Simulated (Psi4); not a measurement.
**SrO (SMILES [O][Sr]): HSE06/def2-TZVPP (core potential)**

What is the vertical ionisation energy of SrO at HSE06/def2-TZVPP (core potential)? Input form: a Python script.

The results are computed with Psi4 1.11.

4 further runs of the same task are left out: 3 that didn't finish, 1 set aside as unsound or not needed.

## (1) The molecule

SrO: 2 atoms, total charge 0, spin state singlet. As SMILES, `[O][Sr]`. The shape is that of a PBE0-D4/def2-TZVP optimisation.

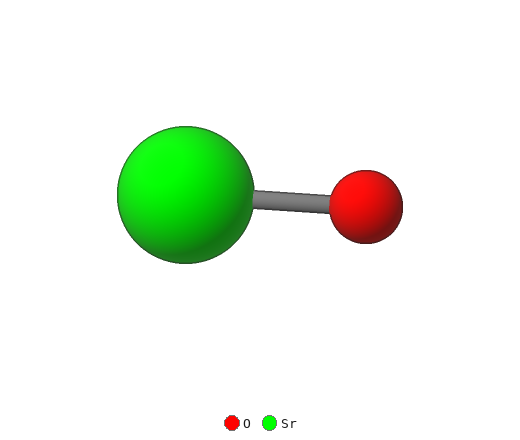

The structure, seen from a chosen angle (oxygen red, strontium green).

## (2) A single-point energy at HSE06/def2-TZVPP (core potential)

Contents of calc.py:

```python
import psi4

psi4.set_memory('2200 MB')
psi4.set_num_threads(1)
psi4.set_output_file('run.log', False)

mol = psi4.geometry("""
0 1
O      0.000000     0.000000     0.045510
Sr     0.000000     0.000000     1.957660
symmetry c1
no_reorient
no_com
""")

psi4.set_options({
    'basis': 'def2-TZVPP',
    'puream': True,
    'e_convergence': 1e-09,
    'd_convergence': 1e-08,
    'scf_type': 'pk',
    'dft_radial_points': 99,
    'dft_spherical_points': 590,
})

e, wfn = psi4.energy("hse06", molecule=mol, return_wfn=True)
print(f'hse06 energy: {e:.10f} Eh')
```

Run with:

```bash
$ python calc.py
```

run.log:

```text
[...]
    !!!  WARNING: ECP capability is in beta. Please check occupations closely.  !!!
[...]
  Running in c1 symmetry.
[...]
  Nuclear repulsion =   22.139568994901030
[...]
  Multiplicity = 1
[...]
  Nalpha       = 9
  Nbeta        = 9
[...]
    Number of basis functions: 71
[...]
   @RKS iter   1:  -105.25412541492352    2.10935e-01   1.64779e-02 DIIS/ADIIS
[...]
   @RKS iter  12:  -105.85538141286951   -4.57447e-11   6.36546e-09 DIIS
[...]
    Orbital Energies [Eh]
    ---------------------
    Doubly Occupied:
       1A    -19.023951     2A     -1.524195     3A     -0.872230
       4A     -0.816837     5A     -0.816837     6A     -0.663619
       7A     -0.167407     8A     -0.167407     9A     -0.153940
[...]
  @RKS Final Energy:  -105.85538141286951
   => Energetics <=
    Nuclear Repulsion Energy =             22.1395689949010297
    One-Electron Energy =                -200.2713539053655722
    Two-Electron Energy =                  82.4419898955090673
    DFT Exchange-Correlation Energy =     -10.1655863979140317
    Empirical Dispersion Energy =           0.0000000000000000
    VV10 Nonlocal Energy =                  0.0000000000000000
    Total Energy =                       -105.8553814128695052
[...]
 Multipole Moments:
 ------------------------------------------------------------------------------------
     Multipole            Electronic (a.u.)      Nuclear  (a.u.)        Total (a.u.)
 ------------------------------------------------------------------------------------
 L = 1.  Multiply by 2.5417464519 to convert [e a0] to [Debye]
 Dipole X            :         -0.0000000            0.0000000           -0.0000000
 Dipole Y            :          0.0000000            0.0000000            0.0000000
 Dipole Z            :        -34.2401789           37.6824240            3.4422450
 Magnitude           :                                                    3.4422450
[...]
```

The script printed:

```text
hse06 energy: -105.8553814129 Eh
```

Run time: 26 s. Hardware: 1 thread of Intel Xeon at 2.50GHz (Skylake/Cascade Lake), shared host; peak memory 0.48 GiB.

## (3) The doublet cation at the same level

Contents of osr.xyz:

```xyz
2
OSr
O      0.000000     0.000000     0.045510
Sr     0.000000     0.000000     1.957660
```

Contents of job.py:

```python
import psi4

psi4.set_memory('2200 MB')
psi4.set_num_threads(1)
psi4.core.set_output_file('psi4.out', False)

with open('osr.xyz') as f:
    atoms = ''.join(f.readlines()[2:])
molecule = psi4.geometry('1 2\n' + atoms + 'symmetry c1\nno_reorient\nno_com')

psi4.set_options({
    'reference': 'uks',
    'puream': True,
    'e_convergence': 1e-09,
    'd_convergence': 1e-08,
    'scf_type': 'pk',
    'dft_radial_points': 99,
    'dft_spherical_points': 590,
    'maxiter': 100,
})

e_tot, wfn = psi4.energy('hse06/def2-TZVPP', molecule=molecule, return_wfn=True)
psi4.oeprop(wfn, 'DIPOLE', 'MULLIKEN_CHARGES', 'MAYER_INDICES', title='HSE06')
print(f'hse06/def2-TZVPP energy: {e_tot:.10f} Eh')
```

Run with:

```bash
$ python job.py
```

psi4.out:

```text
[...]
    !!!  WARNING: ECP capability is in beta. Please check occupations closely.  !!!
[...]
  Running in c1 symmetry.
[...]
  Nuclear repulsion =   22.139568994901030
[...]
  Multiplicity = 2
[...]
  Nalpha       = 9
  Nbeta        = 8
[...]
    Number of basis functions: 71
[...]
   @UKS iter   1:  -105.44879235798211    1.62685e-02   8.77081e-03 DIIS/ADIIS
[...]
   @UKS iter  12:  -105.61834843197757    2.03542e-10   3.77814e-09 DIIS
[...]
   @S^2 Observed:                7.543413016E-01
[...]
    Orbital Energies [Eh]
    ---------------------
    Alpha Occupied:
       1A    -19.381622     2A     -1.817637     3A     -1.203728
       4A     -1.099169     5A     -1.099169     6A     -1.004496
       7A     -0.551572     8A     -0.494333     9A     -0.494333
    Alpha Virtual:
      10A     -0.256921    11A     -0.195970    12A     -0.195970
      13A     -0.181601    14A     -0.181601    15A     -0.174893
      16A     -0.124897    17A     -0.124897    18A     -0.080372
      19A     -0.062391    20A     -0.037242    21A     -0.037242
      22A     -0.032197    23A     -0.032197    24A     -0.023235
      25A     -0.013750    26A     -0.013750    27A      0.046320
[...]
  @UKS Final Energy:  -105.61834843197757
   => Energetics <=
    Nuclear Repulsion Energy =             22.1395689949010297
    One-Electron Energy =                -194.8059047993779416
    Two-Electron Energy =                  76.9969939845963154
    DFT Exchange-Correlation Energy =      -9.9490066120969658
    Empirical Dispersion Energy =           0.0000000000000000
    VV10 Nonlocal Energy =                  0.0000000000000000
    Total Energy =                       -105.6183484319775658
[...]
 Multipole Moments:
 ------------------------------------------------------------------------------------
     Multipole            Electronic (a.u.)      Nuclear  (a.u.)        Total (a.u.)
 ------------------------------------------------------------------------------------
 L = 1.  Multiply by 2.5417464519 to convert [e a0] to [Debye]
 Dipole X            :          0.0000006            0.0000000            0.0000006
 Dipole Y            :         -0.0000001            0.0000000           -0.0000001
 Dipole Z            :        -32.1208277           37.6824240            5.5615962
 Magnitude           :                                                    5.5615962
[...]
  Mulliken Charges: (a.u.)
   Center  Symbol    Alpha    Beta     Spin     Total
       1     O     4.73153  3.80234  0.92919 -0.53387
       2    SR     4.26847  4.19766  0.07081  1.53387
   Total alpha =  9.00000, Total beta =  8.00000, Total charge =  1.00000
  Mayer Bond Indices:
  Total Bond Index:
  Irrep: 1 Size: 2 x 2
                 1                   2
[...]
```

The script printed:

```text
hse06/def2-TZVPP energy: -105.6183484320 Eh
```

It took 30 s on 1 thread of Intel Xeon at 2.50GHz (Skylake/Cascade Lake), shared host; peak memory 0.48 GiB.

## (4) Outcome

Level: HSE06/def2-TZVPP (core potential).

| quantity | value |
| --- | --- |
| singlet SrO: total energy | -105.85538 Eh |
| singlet SrO: dipole moment | 8.75 D |
| singlet SrO: HOMO energy | -4.19 eV |
| singlet SrO: LUMO energy | -2.04 eV |
| singlet SrO: HOMO–LUMO gap | 2.15 eV |
| doublet cation: total energy | -105.61835 Eh |
| doublet cation: HOMO energy (highest over α and β) | -12.77 eV |
| doublet cation: LUMO energy (lowest over α and β) | -8.96 eV |
| doublet cation: ⟨S²⟩ | 0.754 |
| vertical ionisation energy (to the doublet cation) | 6.450 eV |

The vertical ionisation energy comes to 6.45 eV (149 kcal/mol). The negative HOMO energy of the first species, 4.19 eV, lies 2.26 eV below that difference.
